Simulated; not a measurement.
## Liquid ZnBr2 (138 atoms) by DFT dynamics

Aim: follow ZnBr2 (138 atoms) in the fluid state with forces from DFT, and read its local order and motion.

Program: an electronic-structure code. Level of theory: Kohn-Sham DFT, PBE+D3(BJ), PAW (set soft_2), plane waves. Results are calculated unless marked as measured.

## 1. The starting structure

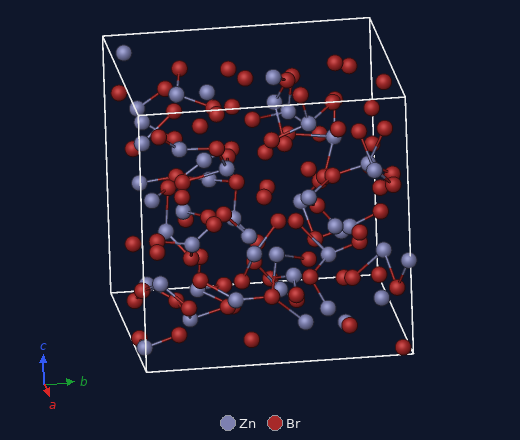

Start, viewed slightly off an axis; zinc blue, bromine red. Bonds to atoms that aren't drawn are left out.

The cell holds 138 atoms: 46 Zn and 92 Br. Cell: a = 17.097 Å, b = 17.097 Å, c = 17.097 Å, α = 90.0°, β = 90.0°, γ = 90.0°. 138 atoms (46 Zn, 92 Br) packed at random in a cube at 3.44 g/cm³ and pushed apart as soft spheres, cations and anions kept from their own kind; a start for melting by ab initio MD, not an equilibrated structure. The density is the measured one of the melt at 700 K (3.4417 g/cm³).

What the set-up can't give: Sampling is at Γ alone, for a cell whose shortest periodic width is 17 Å.

## 2. Single point at the start

A single point comes first, to see the forces before anything moves.

input.yaml reads:

```yaml
crystal:
  lattice:
    - [17.0973, 0.0, 0.0]
    - [0.0, 17.0973, 0.0]
    - [0.0, 0.0, 17.0973]
  atoms:
    - { symbol: Zn, position: [0.42102, 0.16173, 0.3578] }
    - { symbol: Zn, position: [0.8627, 0.01366, 0.05188] }
    - { symbol: Zn, position: [0.98043, 0.99667, 0.35821] }
    - { symbol: Zn, position: [0.36669, 0.22444, 0.86963] }
    [... 128 atom lines left out ...]
    - { symbol: Br, position: [0.35788, 0.32933, 0.38215] }
    - { symbol: Br, position: [0.75784, 0.52528, 0.79164] }
    - { symbol: Br, position: [0.41463, 0.81409, 0.96529] }
    - { symbol: Br, position: [0.49812, 0.68541, 0.16716] }
    - { symbol: Br, position: [0.32123, 0.64074, 0.67284] }
    - { symbol: Br, position: [0.01174, 0.59261, 0.50828] }
kpoints:
  mp_grid: { grid: [1, 1, 1] }
hamiltonian:
  xc: pbe
  dispersion: d3bj
scf:
  occupations: { method: fermi_dirac, width: 0.09 }
output:
  forces: true
```

On the command line:

```bash
dft run input.yaml --threads 32 --pin off --max-ram 143360MiB --backend cuda --events-out ev --progress --plain --runs-dir out
```

The job ended after 2.2 s (1 × NVIDIA GB200 with 32 threads of Arm Neoverse V2, shared host; peak memory 1.9 GiB).

That memory is the host's; the program planned up to 11.1 GiB on the GPU. Forces of this run were stored rounded, and per-atom blocks of the log weren't kept.

The program notes that the dispersion model switches parameters near this geometry.

Numbers from this run:

| Property | Result |
| --- | --- |
| free energy | -408777.2367 eV |
| free energy per atom | -2962.1539 eV/atom |
| SCF cycles | 12 |
| r.m.s. force component | 0.5757 eV/Å |
| longest force | 2.17 eV/Å |
| Fermi energy | 1.487 eV |

The r.m.s. force component of 0.58 eV/Å sets the starting point.

Length of the force by element:

```csv
element,coordination,atoms,mean length of the force (eV/Å),spread,least,most
Br,all,92,0.817,0.379,0.212,1.92
Zn,all,46,1.06,0.483,0.183,2.17
```

## 3. Melting at 1050 K

The random start is held at a high temperature, to make it forget its packing.

Changes to input.yaml since step 2:

```diff
@@ -16 +16,8 @@
   forces: true
+md:
+  timestep: 3
+  n_steps: 230
+  ensemble: nvt_langevin
+  temperature: 1050
+  initial_velocities: maxwell_boltzmann
+  seed: 6143
```

The job ended after 4.4 min (1 × NVIDIA GB200 with 32 threads; peak memory 2 GiB; 14 min of CPU time).

That memory is the host's.

The program notes that it switched symmetry off.

Rows from the run:

```
time (fs)  T (K)  potential (meV/atom)
      0.0   1042                   0.0
     45.0   1482                 -66.9
     99.0   1543                -166.3
    144.0   1617                -229.3
    189.0   1416                -252.6
    234.0   1458                -293.8
    288.0   1382                -320.9
    333.0   1496                -346.2
    369.0   1261                -367.8
    414.0   1253                -377.6
    468.0   1296                -397.7
    513.0   1196                -399.3
    549.0   1320                -433.8
    594.0   1131                -421.0
    648.0    996                -423.7
    690.0   1151                -438.5
```

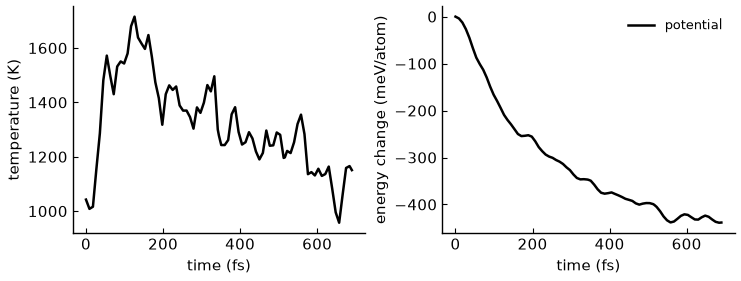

Temperature and energies against time.

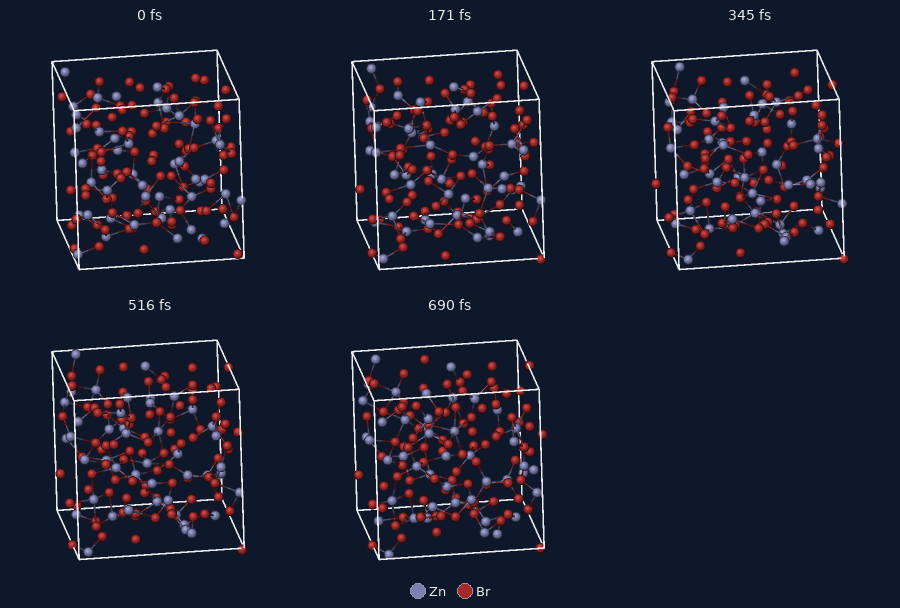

5 frames of the run. Bonds to atoms that aren't drawn are left out.

Mean square displacement from the first frame to the last: Zn 3.3 Å², Br 2.0 Å².

Table of mean square displacement by time lag:

```csv
time lag (fs),Br (Å²),Zn (Å²)
3,3.6e-4,4.6e-4
30,0.0329,0.0413
60,0.113,0.138
87,0.204,0.243
102,0.257,0.305
129,0.354,0.423
159,0.460,0.561
186,0.551,0.685
216,0.647,0.821
243,0.731,0.940
258,0.776,1.01
288,0.863,1.14
315,0.937,1.27
345,1.02,1.41
```

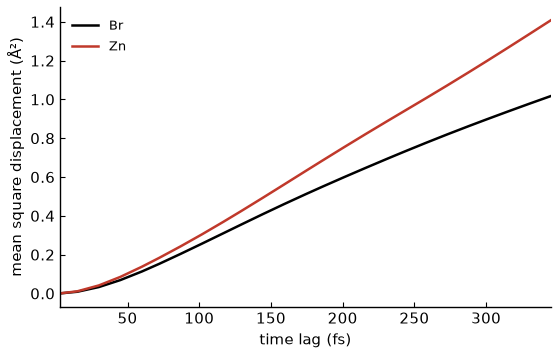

Mean square displacement against time lag.

Over the second half of 690 fs the temperature averages 1209 K, falling from about 1283 to 1100 K (means over the first and last quarter of that half). From first frame to last Zn has the largest mean square displacement, 3.3 Å² at the end; the farthest move is 3.93 Å. By the end of the lags followed (0.34 ps), the least mobile element has a mean square displacement of 1.0 Å², too little over such short lags to show that the memory of the start is lost. The mean temperature of 1209 K lies well off the 1050 K of the input, so the thermostat hasn't yet brought the run to equilibrium. The run spans 0.69 ps, too short for its means to be equilibrium values.

## 4. Brought to 700 K

A Langevin thermostat brings the cell to the temperature of interest.

input.yaml reads:

```yaml
crystal:
  lattice:
    - [17.0973, 0.0, 0.0]
    - [0.0, 17.0973, 0.0]
    - [0.0, 0.0, 17.0973]
  atoms:
    - { symbol: Zn, position: [0.45245, 0.1398, 0.44637] }
    - { symbol: Zn, position: [0.8367, 0.0817, 0.97491] }
    - { symbol: Zn, position: [0.9044, 0.97902, 0.32145] }
    - { symbol: Zn, position: [0.29912, 0.22154, 0.822] }
    [... 128 atom lines left out ...]
    - { symbol: Br, position: [0.38165, 0.23628, 0.38485] }
    - { symbol: Br, position: [0.70949, 0.62248, 0.76128] }
    - { symbol: Br, position: [0.43556, 0.79137, 0.98559] }
    - { symbol: Br, position: [0.47843, 0.6479, 0.15288] }
    - { symbol: Br, position: [0.35834, 0.61553, 0.61418] }
    - { symbol: Br, position: [0.07278, 0.52254, 0.4278] }
kpoints:
  mp_grid: { grid: [1, 1, 1] }
hamiltonian:
  xc: pbe
  dispersion: d3bj
scf:
  occupations: { method: fermi_dirac, width: 0.06 }
output:
  forces: true
md:
  timestep: 3
  n_steps: 170
  ensemble: nvt_langevin
  temperature: 700
  initial_velocities: maxwell_boltzmann
  seed: 1988
```

Elapsed: 3.2 min, on 1 × NVIDIA GB200 with 32 threads; peak memory 1.9 GiB.

That memory is the host's.

Rows from the run:

```csv
time (fs),T (K),potential (meV/atom)
0.0,695,0.0
36.0,803,-10.0
72.0,756,-15.9
102.0,746,-23.3
138.0,791,-32.9
174.0,826,-38.3
210.0,759,-39.2
246.0,713,-44.1
270.0,692,-38.6
306.0,680,-45.8
342.0,712,-50.3
378.0,703,-47.3
408.0,676,-44.9
438.0,662,-54.1
474.0,672,-62.1
510.0,705,-61.7
```

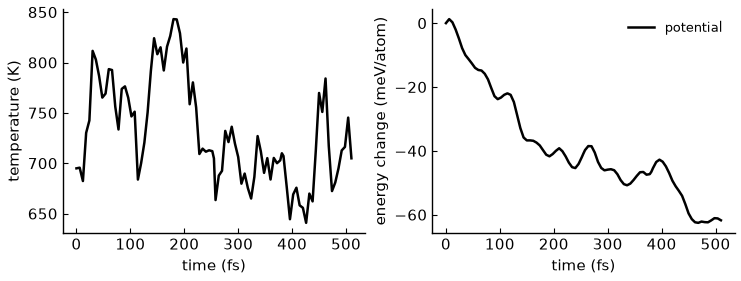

Temperature and energies against time.

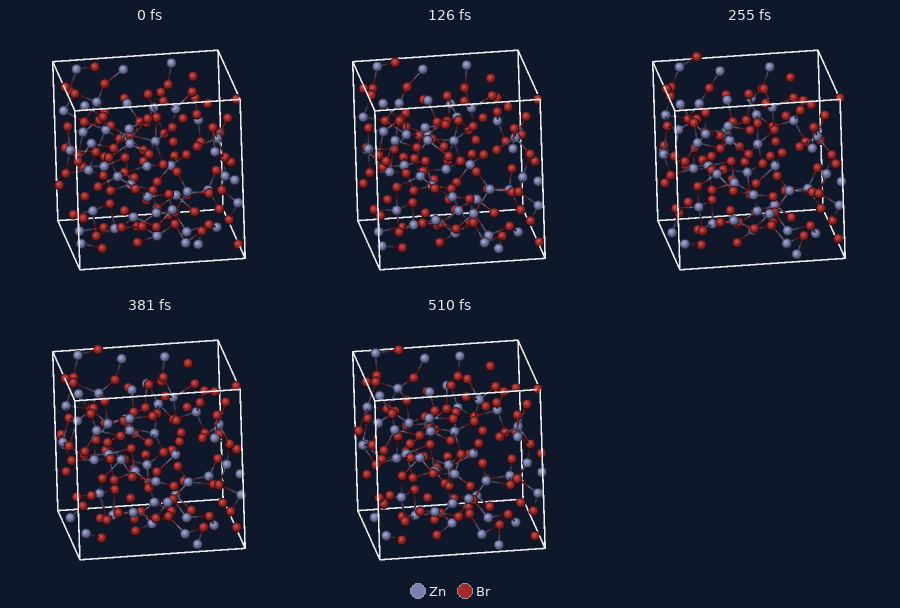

5 frames of the run. Bonds to atoms that aren't drawn are left out.

Mean square displacement from the first frame to the last: Zn 0.63 Å², Br 0.59 Å².

Mean square displacement against time lag:

```csv
time lag (fs),Br (Å²),Zn (Å²)
3,2.0e-4,2.4e-4
33,0.0216,0.0250
54,0.0511,0.0568
87,0.106,0.110
117,0.156,0.158
138,0.189,0.192
171,0.239,0.247
201,0.281,0.295
222,0.309,0.326
255,0.351,0.369
```

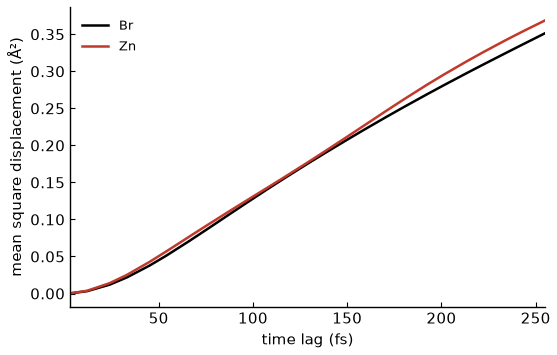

Mean square displacement against time lag.

Over the second half of 510 fs the temperature averages 699 K with swings of 31 K r.m.s. From first frame to last Zn has the largest mean square displacement, 0.63 Å² at the end; the farthest move is 1.78 Å. The run spans 0.51 ps, too short for its means to be equilibrium values.

## 5. Liquid at 700 K

The hot cell is sampled with a Nosé–Hoover thermostat, which disturbs diffusion little, and with stress on.

input.yaml reads:

```yaml
crystal:
  lattice:
    - [17.0973, 0.0, 0.0]
    - [0.0, 17.0973, 0.0]
    - [0.0, 0.0, 17.0973]
  atoms:
    - { symbol: Zn, position: [0.44426, 0.18899, 0.45345] }
    - { symbol: Zn, position: [0.84076, 0.05075, 0.97816] }
    - { symbol: Zn, position: [0.91775, 0.97761, 0.32341] }
    - { symbol: Zn, position: [0.27167, 0.23228, 0.8357] }
    [... 128 atom lines left out ...]
    - { symbol: Br, position: [0.35752, 0.28396, 0.42251] }
    - { symbol: Br, position: [0.73513, 0.63033, 0.74448] }
    - { symbol: Br, position: [0.44986, 0.77284, 0.99275] }
    - { symbol: Br, position: [0.51503, 0.63448, 0.18086] }
    - { symbol: Br, position: [0.34777, 0.67937, 0.65031] }
    - { symbol: Br, position: [0.98913, 0.48387, 0.47047] }
kpoints:
  mp_grid: { grid: [1, 1, 1] }
hamiltonian:
  xc: pbe
  dispersion: d3bj
scf:
  occupations: { method: fermi_dirac, width: 0.06 }
output:
  forces: true
  stress: true
md:
  timestep: 3
  n_steps: 690
  ensemble: nvt_nose_hoover
  temperature: 700
  initial_velocities: maxwell_boltzmann
  seed: 4106
```

Elapsed: 9.7 min, on 1 × NVIDIA GB200 with 32 threads; peak memory 2.1 GiB.

That memory is the host's.

The program notes that the SCF threshold is loose for the stress.

The trajectory, sampled:

| time (fs) | T (K) | potential (meV/atom) | conserved (meV/atom) |
| --- | --- | --- | --- |
| 0.0 | 700 | 0.0 | 0.00 |
| 147.0 | 796 | -4.3 | -0.02 |
| 273.0 | 717 | 0.8 | -0.01 |
| 420.0 | 729 | -14.9 | -0.01 |
| 567.0 | 742 | -29.5 | -0.04 |
| 693.0 | 673 | -34.0 | -0.04 |
| 840.0 | 698 | -48.4 | -0.05 |
| 972.0 | 666 | -47.8 | -0.05 |
| 1095.0 | 730 | -49.1 | -0.04 |
| 1239.0 | 662 | -49.5 | -0.05 |
| 1386.0 | 691 | -63.2 | -0.06 |
| 1512.0 | 664 | -58.6 | -0.05 |
| 1659.0 | 723 | -48.8 | -0.05 |
| 1806.0 | 731 | -52.5 | -0.07 |
| 1932.0 | 629 | -56.6 | -0.06 |
| 2070.0 | 733 | -69.4 | -0.08 |

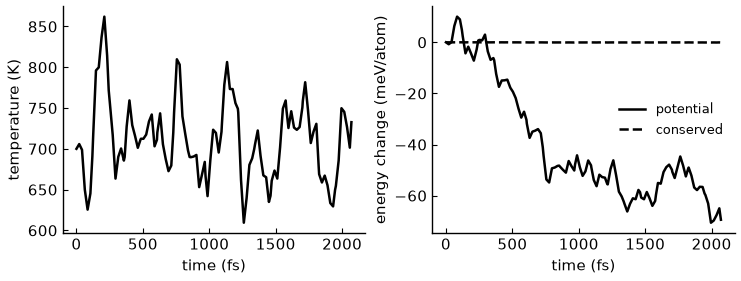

Temperature and energies against time.

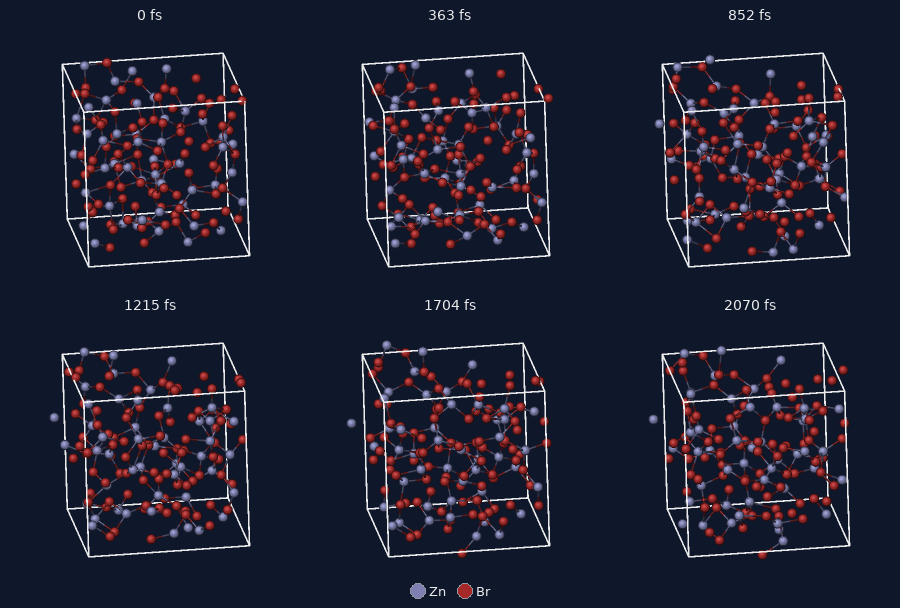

6 frames of the run. Bonds to atoms that aren't drawn are left out.

Mean square displacement from the first frame to the last: Zn 3.6 Å², Br 2.9 Å².

The mean square displacement by time lag:

```csv
time lag (fs),Br (Å²),Zn (Å²)
3,2.0e-4,2.5e-4
45,0.0410,0.0492
132,0.241,0.255
174,0.351,0.373
261,0.585,0.623
303,0.684,0.722
345,0.770,0.810
432,0.930,0.983
474,1.01,1.06
561,1.16,1.24
603,1.23,1.32
690,1.37,1.48
732,1.44,1.55
777,1.50,1.62
861,1.61,1.74
906,1.66,1.80
990,1.77,1.92
1035,1.83,1.99
```

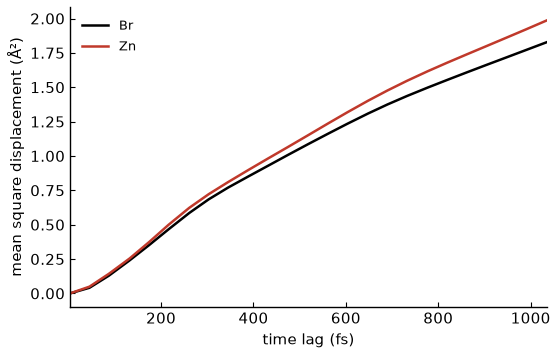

Mean square displacement, plotted against time lag.

The vibrational density of states has structure finer than the step of the table below, so its rows give means over 100 cm⁻¹, whole bins alone (the curve runs from 0 to 1498 cm⁻¹). Peaks (cm⁻¹: height): Br 40.2: 5.3; Zn 60.3: 2.28, 191.0: 1.25.

From 553 steps of 3.0 fs, resolution about 20 cm-1. Vibrational density of states against wavenumber; means over each step; values in 1e-3 per cm⁻¹:

| wavenumber (cm⁻¹) | Br | Zn |
| --- | --- | --- |
| 100 | 2.88 | 1.25 |
| 200 | 1.31 | 0.943 |
| 300 | 0.168 | 0.261 |
| 400 | 0.0190 | 0.0280 |
| 500 | 0.00424 | 0.00643 |
| 600 | 8.0e-4 | 9.8e-4 |
| 700 | 1.6e-4 | 2.0e-4 |

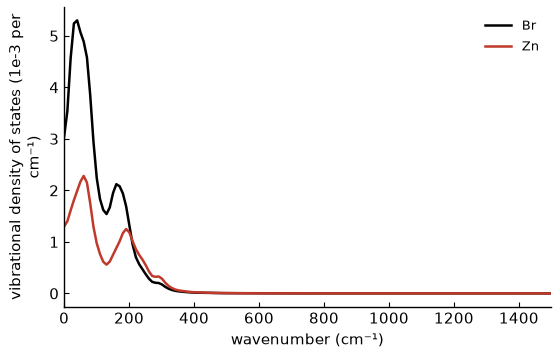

Vibrational density of states, plotted against wavenumber.

Over the second half of 2070 fs the temperature averages 706 K with swings of 46 K r.m.s. The conserved energy stays within 0.08 meV/atom. From first frame to last Zn has the largest mean square displacement, 3.6 Å² at the end; the farthest move is 3.71 Å. By the end of the lags followed (1.03 ps), the least mobile element has a mean square displacement of 1.8 Å². The vibrational density of states (Br) has its highest peak at 40.2 cm⁻¹. The run spans 2.07 ps, short against slow rearrangements.

## 6. Local order late in the run

The g(r) is a mean over the second half; what follows it is taken at the last frame.

Density 3.44 g/cm³, 36.22 Å³ an atom.

Mean of 14 frames. g(r), total and by pair (bins of 0.2 Å):

```csv
r (Å),total,Br-Br,Br-Zn,Zn-Zn
2.10,0.09,0.00,0.21,0.00
2.30,2.13,0.00,4.79,0.00
2.50,2.67,0.00,6.01,0.00
2.70,0.83,0.00,1.85,0.05
2.90,0.20,0.00,0.39,0.22
3.10,0.20,0.05,0.30,0.40
3.30,0.39,0.43,0.21,0.93
3.50,0.73,1.19,0.24,0.81
3.70,1.14,2.00,0.28,1.11
3.90,1.50,2.54,0.45,1.58
4.10,1.55,2.46,0.61,1.62
4.30,1.26,1.83,0.68,1.25
4.50,1.02,1.22,0.86,0.88
4.70,0.90,0.90,0.92,0.81
4.90,0.84,0.63,1.12,0.57
5.10,0.86,0.60,1.17,0.59
5.30,0.88,0.55,1.27,0.62
5.50,0.92,0.60,1.25,0.86
5.70,0.94,0.63,1.29,0.77
5.90,0.97,0.70,1.27,0.87
6.10,1.00,0.79,1.22,0.99
6.30,1.02,0.90,1.10,1.18
6.50,0.98,0.97,0.94,1.23
6.70,1.00,1.11,0.85,1.21
6.90,1.04,1.23,0.81,1.14
7.10,1.09,1.31,0.83,1.25
7.30,1.02,1.23,0.78,1.11
7.50,1.10,1.31,0.85,1.19
```

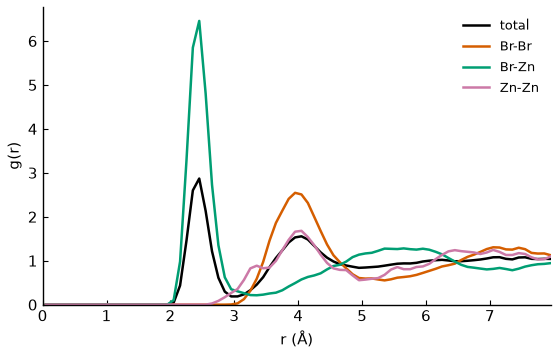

Pair distribution functions, lightly smoothed.

Bonds by pair of elements; cutoffs follow the first minimum of g(r), held within bounds set by covalent radii, and pairs that aren't listed don't count as bonded:

| pair A-B | cutoff (Å) | bonds | mean length (Å) | spread (Å) | shortest (Å) | B about A | A about B |
| --- | --- | --- | --- | --- | --- | --- | --- |
| Br-Zn | 3.22 | 178 | 2.49 | 0.18 | 2.19 | 1.94 | 3.87 |

How many atoms have how many bonded neighbours:

```csv
element,mean,1,2,3,4,5
Br,1.94,12,74,6,0,0
Zn,3.87,0,0,9,34,3
```

Bond angles (no mean is given where the spread exceeds 20°):

| angle | count | mean (°) | spread (°) |
| --- | --- | --- | --- |
| Br-Zn-Br | 261 | 110 | 15.7 |
| Zn-Br-Zn | 92 | 106 | 19.5 |

Bond length by coordination (bonds to H left out):

```
element  coordination  atoms  mean bond length (Å)
     Br             1     12                  2.29
     Br             2     74                  2.48
     Br             3      6                  2.64
     Zn             3      9                  2.38
     Zn             4     34                  2.50
     Zn             5      3                  2.57
```

First main peaks of g(r), for some of the pairs, lie near 4.0 Å (Br-Br) and 2.4 Å (Br-Zn). With the cutoffs above, 80 % of Br atoms have 2 and 74 % of Zn atoms have 4 bonded neighbours. The Br-Zn-Br angle averages 110° with a spread of 16°. Bonds at Br atoms with 1 neighbour average 2.29 Å, against 2.64 Å at those with 3.

[end of part 1 of 2]

[Logs are printed without paths, hosts, clocks, repeated set-up lines and the standing remarks that a program may print on its own settings, such as how far it seeks lower states.]

[Hosts, paths, dates, database ids (printed as entryN), source tags and the programs' standing remarks are cut or masked in the printed files.]
